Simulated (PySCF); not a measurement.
Single-point calculation, with input and output: BS

BS, multiplicity 2, computed with UHF/sto-3g, mp2 (PySCF 2.14.0).

Some settings of this run were made unusual or wrong on purpose.

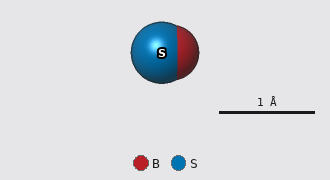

Figure 1. The structure (ball-and-stick view, seen on its broad side).

Input file:
```python
from pyscf import gto, scf, mp

mol = gto.M(
    atom='B 0 0 0; S 0 0 0.1',
    basis='sto-3g',
    charge=0,
    spin=1,
    verbose=4,
)
mf = scf.UHF(mol)
mf.kernel()
mp.MP2(mf, frozen=6).kernel()
mf.dip_moment()
print('orbital energies (hartree):', [e[max(0, n-3):n+3].round(4) for e, n in zip(mf.mo_energy, mol.nelec)])
```

Hardware: 1 CPU thread, shared host.

Launch command:
```bash
OMP_NUM_THREADS=1 python input.py
```

Output:
```
PySCF version 2.14.0

[INPUT] verbose = 4
[INPUT] num. atoms = 2
[INPUT] num. electrons = 21
[INPUT] charge = 0
[INPUT] spin (= nelec alpha-beta = 2S) = 1
[INPUT] symmetry False subgroup None
[INPUT] Mole.unit = angstrom
[INPUT] Symbol           X                Y                Z      unit          X                Y                Z       unit  Magmom
[INPUT]  1 B      0.000000000000   0.000000000000   0.000000000000 AA    0.000000000000   0.000000000000   0.000000000000 Bohr   0.0
[INPUT]  2 S      0.000000000000   0.000000000000   0.100000000000 AA    0.000000000000   0.000000000000   0.188972612457 Bohr   0.0

nuclear repulsion = 423.341768736
number of shells = 8
number of NR pGTOs = 42
number of NR cGTOs = 14
basis = sto-3g
ecp = {}

******** <class 'pyscf.scf.uhf.UHF'> ********
method = UHF
initial guess = minao
damping factor = 0
level_shift factor = 0
DIIS = <class 'pyscf.scf.diis.CDIIS'>
diis_start_cycle = 1
diis_space = 8
diis_damp = 0
SCF conv_tol = 1e-09
SCF conv_tol_grad = None
SCF max_cycles = 50
direct_scf = True
direct_scf_tol = 1e-13
number electrons alpha = 11  beta = 10
Set gradient conv threshold to 3.16228e-05
init E= -245.284504084397

WARN: alpha nocc = 11  HOMO 0.758378057839053 >= LUMO 0.758378057839146

  beta  nocc = 10  HOMO = 0.345114524368293  LUMO = 0.758378057839053

WARN: HOMO 0.758378057839053 >= LUMO 0.758378057839053

cycle= 1 E= -169.009710671889  delta_E= 76.3  |g|= 1.77  |ddm|=  182
  alpha nocc = 11  HOMO = -0.15301993458224  LUMO = 0.393883708089829
  beta  nocc = 10  HOMO = -0.228221760419535  LUMO = 0.341411229367832
  HOMO = -0.153019934582  LUMO = 0.341411229368  gap/eV = 13.45416
cycle= 2 E= -169.287203530256  delta_E= -0.277  |g|= 0.0856  |ddm|= 55.9
  alpha nocc = 11  HOMO = -0.0966620441874433  LUMO = 0.462177214090186
  beta  nocc = 10  HOMO = -0.203900571076545  LUMO = 0.406725875942081
  HOMO = -0.0966620441874  LUMO = 0.406725875942  gap/eV = 13.69788
cycle= 3 E= -169.291474451494  delta_E= -0.00427  |g|= 0.0155  |ddm|= 10.1
  alpha nocc = 11  HOMO = -0.0874699200169342  LUMO = 0.47264047211859
  beta  nocc = 10  HOMO = -0.199655801815153  LUMO = 0.416831799966838
  HOMO = -0.0874699200169  LUMO = 0.416831799967  gap/eV = 13.72275
cycle= 4 E= -169.291625993749  delta_E= -0.000152  |g|= 0.000879  |ddm|= 2.14
  alpha nocc = 11  HOMO = -0.0874979510740044  LUMO = 0.472703632103679
  beta  nocc = 10  HOMO = -0.199576654909919  LUMO = 0.416892800259623
  HOMO = -0.087497951074  LUMO = 0.41689280026  gap/eV = 13.72517
cycle= 5 E= -169.2916264637  delta_E= -4.7e-07  |g|= 0.000105  |ddm|= 0.0633
  alpha nocc = 11  HOMO = -0.0875224561744687  LUMO = 0.472693915726726
  beta  nocc = 10  HOMO = -0.199582302480037  LUMO = 0.416884332862541
  HOMO = -0.0875224561745  LUMO = 0.416884332863  gap/eV = 13.72561
cycle= 6 E= -169.291626471108  delta_E= -7.41e-09  |g|= 1.46e-05  |ddm|= 0.00451
  alpha nocc = 11  HOMO = -0.087524356079653  LUMO = 0.472693402929904
  beta  nocc = 10  HOMO = -0.199581566615612  LUMO = 0.41688467004712
  HOMO = -0.0875243560797  LUMO = 0.416884670047  gap/eV = 13.72567
cycle= 7 E= -169.291626471261  delta_E= -1.53e-10  |g|= 6.8e-07  |ddm|= 0.000756
  alpha nocc = 11  HOMO = -0.0875241435567684  LUMO = 0.472693645063886
  beta  nocc = 10  HOMO = -0.199581544487348  LUMO = 0.416884930242258
  HOMO = -0.0875241435568  LUMO = 0.416884930242  gap/eV = 13.72567
```

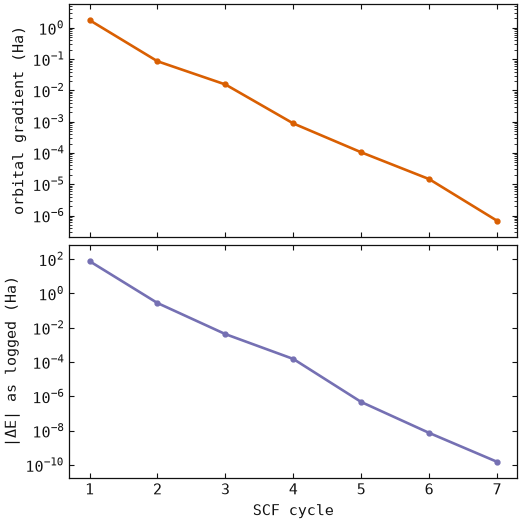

Figure 2. Convergence of the self-consistent field: orbital gradient and size of the energy change against the SCF cycle. The residual falls at every step.

```
Extra cycle  E= -169.29162647126  delta_E= 1.59e-12  |g|= 1.93e-07  |ddm|= 2.65e-05
converged SCF energy = -169.29162647126  <S^2> = 0.7503904  2S+1 = 2.0003904

******** <class 'pyscf.mp.ump2.UMP2'> ********
nocc = (np.int64(5), np.int64(4)), nmo = (8, 8)
frozen orbitals 6
E(UMP2) = -169.297534962372  E_corr = -0.00590849111265908
E(SCS-UMP2) = -169.298152920082  E_corr = -0.00652644882171188
E_corr(same-spin) = -0.000650469823245026
E_corr(oppo-spin) = -0.00525802128941406
Dipole moment(X, Y, Z, Debye): -0.00000,  0.00000,  6.34517
orbital energies (hartree): [array([-1.4805, -0.2214, -0.0875,  0.3871,  1.2378, 12.5063]), array([-1.4715, -1.4322, -0.1996,  0.4169,  0.4727,  1.2704])]
```

Outcome:

- outcome: converged
- SCF energy: −169.291626 hartree
- ⟨S²⟩: 0.750
- dipole moment: 6.35 D
- wall time: 1.3 s

Some settings of this run were drawn to be unusual or wrong. It converged; results that depend on the unusual settings are not reference values.

Hardware: one thread of Intel Xeon Platinum 8175M. The machine was shared with other jobs.
